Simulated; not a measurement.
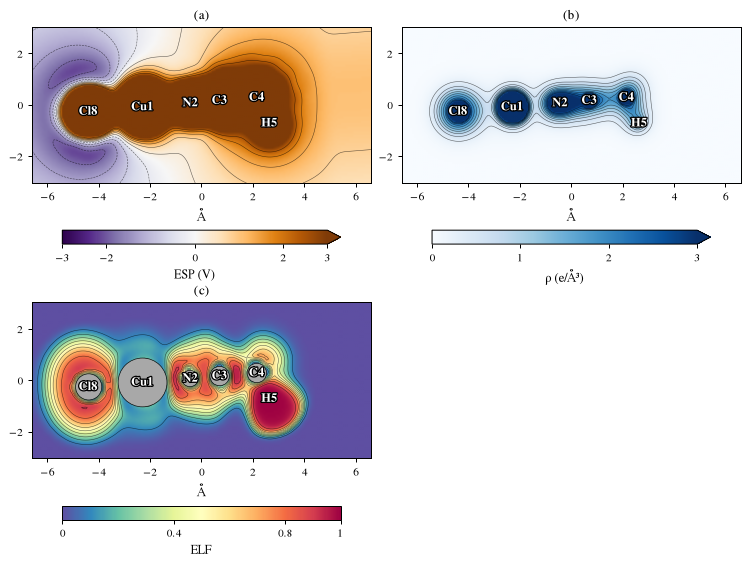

C2H3ClCuN (Cu(NCMe)Cl). (a) molecular electrostatic potential; (b) total electron density; (c) ELF on the plane of atoms C3, C4 and H5. Grey discs cover the atomic cores in the ELF map.

Geometry: B3LYP-D4/def2-SVP.

The calculation used RKS PBE0-D4/def2-TZVP.

Input

```
crystal:
  periodic: [false, false, false]
  atoms:
    - {symbol: Cu, position_ang: [-0.007802, 0.010647, -2.718057]}
    - {symbol: N, position_ang: [-0.004177, 0.004036, -0.864859]}
    - {symbol: C, position_ang: [-0.000438, -0.000661, 0.292360]}
    - {symbol: C, position_ang: [0.004682, -0.006673, 1.745524]}
    - {symbol: H, position_ang: [0.267547, 0.992417, 2.125491]}
    - {symbol: H, position_ang: [0.741902, -0.735022, 2.116578]}
    - {symbol: H, position_ang: [-0.991321, -0.282137, 2.124689]}
    - {symbol: Cl, position_ang: [-0.010373, 0.017392, -4.821726]}
basis:
  gaussian: {orbitals: def2-TZVP, initial_orbitals: start.molden}
hamiltonian: {xc: pbe0, dispersion: d4}
scf: {omitted_lower_state_checks: [starts]}
output: {orbitals: {seedname: orbitals}}
```

Command:

```sh
dft run in.yaml --threads 4 --pin off --events-out ev --progress --plain --max-ram 3916MiB
```

Question: What does the map show?

Answer: Atoms in the plane: Cu, N, C, H and Cl.
C–N (1.16 Å): the density is about 3.6 e/Å³ at the midpoint; the ELF peaks at about 0.85 between the atoms (a multiple bond).
C–C (1.45 Å): ρ is about 1.8 e/Å³ halfway; the ELF peaks at about 0.95 between the atoms: a covalent bond.
Cu–N (1.85 Å): ρ at the midpoint is about 0.75 e/Å³; the ELF peaks at about 0.95 in the valence shell of N, 0.6 Å from its nucleus, and is about 0.20 at the midpoint.
Cu–Cl (2.10 Å): ρ is about 0.72 e/Å³ halfway; the ELF peaks at about 0.80 in the valence shell of Cl, 0.9 Å from its nucleus, and is about 0.40 at the midpoint.
C–H (1.10 Å): ρ is about 2 e/Å³ halfway; the ELF climbs to about 1 towards the hydrogen, as it does in any bond to H: an ordinary covalent bond to hydrogen.
Outside the dense part of the molecule the potential is most negative (−2.2 V) near Cl8.

The PBE0-D4/def2-TZVP single point behind this (8 atoms in its input) took 2.5 s on 4 threads of Arm Neoverse V2. The host was shared, so the time is rough. The program was a development build.
